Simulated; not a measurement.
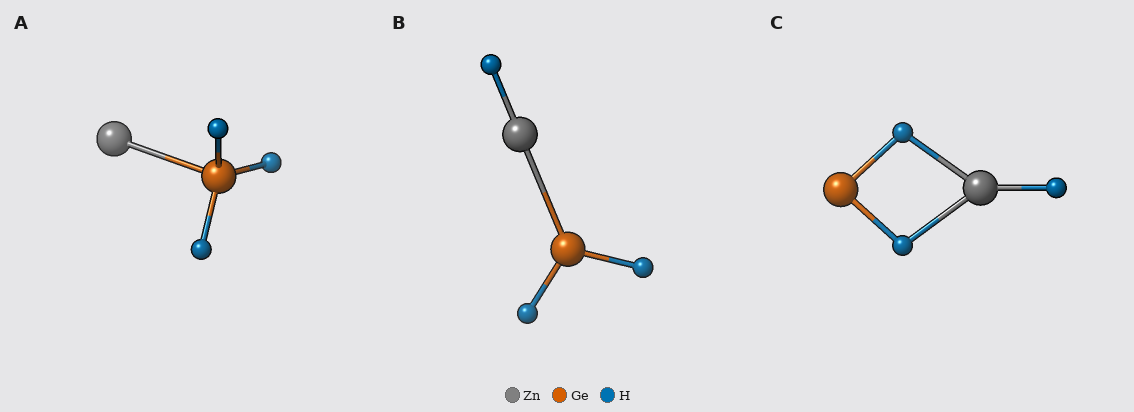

3 stationary structures of one formula. State: charge +1, singlet. Geometries: PBE0-D4/def2-TZVP. Electronic energies: r2SCAN-D4/def2-TZVPP, without zero-point energy. No frequency run is at hand to confirm each as a minimum.

> Rank them by energy, lowest first.

A is lowest; B lies 84.7 kJ/mol above it, C lies 107.7 kJ/mol above it.

Time and hardware: 3 timed runs behind this (r2SCAN-D4/def2-TZVPP; inputs of 5 atoms) took 3.6 to 4.1 s of wall time each, on 2 threads of Arm Neoverse V1. The hosts were shared, so the times are rough. The program was a development build.
